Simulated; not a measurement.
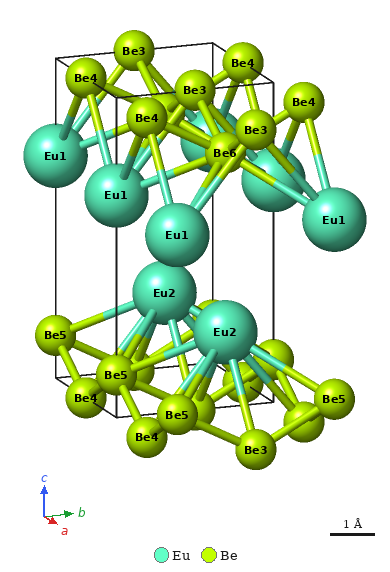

This is the input geometry for a relaxation of crystalline EuBe₂ (a generated structure, set up in P4/nmm). The picture is a ball-and-stick view of the cell of the calculation, repeated 2 × 1 × 1 with one cell outlined, seen slightly off an axis.

All numbers below come from DFT PBE, scalar-relativistic, plane waves, PAW.

Input
```yaml
crystal:
  lattice:
    - [3.8444437927, 0.0, 0.0]
    - [0.0, 3.8444437927, 0.0]
    - [0.0, 0.0, 7.5409174774]
  atoms:
    - { symbol: Eu, position: [0.0, 0.0, 0.6950522676], spin: 7.32 }
    - { symbol: Eu, position: [0.5, 0.5, 0.304944294], spin: -7.32 }
    - { symbol: Be, position: [0.0, 0.5, 1.651e-07] }
    - { symbol: Be, position: [0.5, 0.0, 1.651e-07] }
    - { symbol: Be, position: [0.0, 0.0, 0.1334420945] }
    - { symbol: Be, position: [0.5, 0.5, 0.8665610137] }
basis:
  ecutwfc: 420
kpoints:
  mp_grid: { grid: [10, 10, 6] }
hamiltonian:
  xc: pbe
scf:
  occupations: { method: gaussian, width: 0.1 }
output:
  forces: true
  stress: true
  eigenvalues: true
  populations: true
  write_density: true
  write_potential: true
  elf: true
  volumetric_format: npy
magnetization:
  spin_polarized: true
relax:
  adjacent_minimum: "off"
  f_tol: 0.01
  max_steps: 80
  cell: { stress_tol: 0.05 }
```

Command:
```bash
dft run input.yaml --threads 1 --pin off --max-ram 2560MiB --backend cpu --events-out ev --progress --plain --runs-dir out
```

Q: Where does the relaxation end?

A: After 2 accepted moves (3 points after the start) the energy has fallen by 0.1 meV per atom. Largest force component: 0.032 eV/Å at the start, 0.0029 eV/Å at the end. Pressure: 0.08 GPa at the start and −0.02 GPa at the end. The SCF was repeated once at an unchanged geometry on a basis and grid sized afresh for the cell, which shifted the energy by less than 0.05 meV per atom at most. The largest moves relative to the cell, 0.007 Å, are those of Eu1 and Eu2. Eu2 goes along −c. Largest moves by element: Eu 0.007 Å, Be 0.002 Å. The drawn cell changes as follows: a = b 3.844 → 3.838 Å (−0.2 %), c 7.541 → 7.600 Å (+0.8 %); the volume changes by +0.4 %. Some distances before and after: Eu1–Be5 3.306 → 3.327 Å, Eu1–Be3 2.997 → 3.004 Å. The space group stays P4/nmm (No. 129). The run may lie on a higher electronic state than the lowest, so the end point isn't shown to be the ground-state structure. The run took 6.3 min on 1 thread of Arm Neoverse V2 (shared host), peak memory 0.76 GiB.

The structure at the end:

```
Eu Be
1.0
     3.83759    0.00000    0.00000
     0.00000    3.83759    0.00000
     0.00000    0.00000    7.60010
Eu Be
2 4
Direct
  0.00000 0.00000 0.69594
  0.50000 0.50000 0.30406
  0.00000 0.50000 0.00000
  0.50000 0.00000 0.00000
  0.00000 0.00000 0.13370
  0.50000 0.50000 0.86630
```

Limits of the set-up: 4f states are treated without a Hubbard U.
